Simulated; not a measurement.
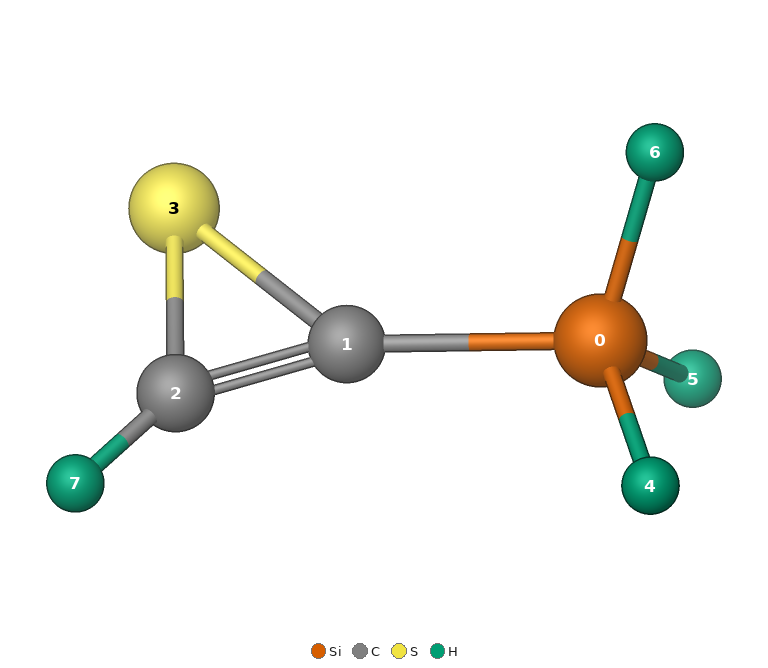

Starting geometry of the run. Atoms are numbered from 0, in the order of the input.

Input:

```yaml
crystal:
  periodic: [false, false, false]
  atoms:
    - {symbol: Si, position_ang: [0.040621, 1.231386, -0.370621]}
    - {symbol: C, position_ang: [0.053478, -0.513184, 0.190672]}
    - {symbol: C, position_ang: [-0.276919, -1.747834, 0.278698]}
    - {symbol: S, position_ang: [1.067654, -1.530706, 1.434819]}
    - {symbol: H, position_ang: [-1.023836, 1.396112, -1.391630]}
    - {symbol: H, position_ang: [-0.220306, 2.102029, 0.801190]}
    - {symbol: H, position_ang: [1.369682, 1.551798, -0.945235]}
    - {symbol: H, position_ang: [-0.918274, -2.546701, -0.053692]}
basis:
  gaussian: {orbitals: def2-SVP}
hamiltonian: {xc: {name: revPBE}}
md: {timestep: 0.5 fs, n_steps: 50, ensemble: nvt_langevin, temperature: 700, initial_velocities: maxwell_boltzmann, friction: 0.01, seed: 350}
```

Command:

```sh
dft run in.yaml --threads 2 --pin off --events-out ev --progress --plain --max-ram 4352MiB
```

Result (its end):

```
mean field -20837.65875473 eV, -765.7698349640 hartree, gradient 1.4e-5 eV, S^2 0.000000; 1 other end points of the search recorded, 0 dependent functions left out
the calculation of the forces begins
reference -20837.65879513 eV, -765.7698364486 hartree; 23, 23 occupied and 61, 61 virtual orbitals, 949 factors
md step    50: t =    25.00 fs  T =   432.4 K  F+E_penalty+E_count = -20837.65875473 eV  E_kin = 0.447171 eV  (27 SCF iters)
Total energy: -20837.65879513 eV, -765.7698364486 hartree
Atom 0 at     0.018465     1.242897    -0.447747 Å, force    -0.394977     0.000238    -0.028376 eV/Å
Atom 1 at    -0.016431    -0.564347     0.165511 Å, force    -0.186714    -0.664137     0.165709 eV/Å
Atom 2 at    -0.378543    -1.832577     0.296358 Å, force     1.555517     1.341397     0.225736 eV/Å
Atom 3 at     1.216872    -1.430149     1.368579 Å, force    -1.122170    -0.257567    -0.725465 eV/Å
Atom 4 at    -1.339559     1.667310    -1.044520 Å, force     0.529759    -0.247116     0.256217 eV/Å
Atom 5 at     0.428266     2.170730     0.672695 Å, force    -0.259326    -0.240876     0.074316 eV/Å
Atom 6 at     1.111722     1.445442    -1.459506 Å, force    -0.046612    -0.267009    -0.139256 eV/Å
Atom 7 at    -0.866895    -2.763407    -0.033943 Å, force    -0.075478     0.335072     0.171118 eV/Å
Dipole moment:    -0.314968     0.045967    -0.308964 e Å
```

Self-consistency was reached.

Timing: the run behind this (8 atoms in its input) took 61 s on 2 threads of Arm Neoverse V1. The host was shared, and the program was a development build.
